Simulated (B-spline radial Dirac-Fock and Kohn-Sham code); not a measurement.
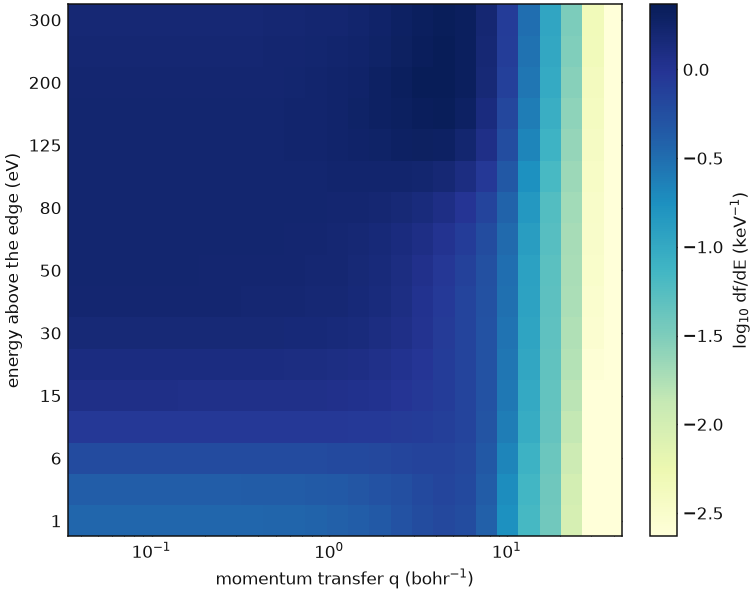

The generalised oscillator strength of one subshell against momentum transfer and energy above the edge (a Bethe surface; one row an energy, not to scale). It refers to the lawrencium atom, N4 (4d3/2) edge at 1188.5 eV (a computed orbital energy). Level of theory: first Born approximation, a Dirac–Hartree–Slater potential with a Latter tail, continuum alone (no white lines); calculated with a B-spline radial atomic code.

Is there a maximum at finite q at 150 eV above the edge?

Yes, 2.21 keV⁻¹ near q = 4.4 bohr⁻¹.
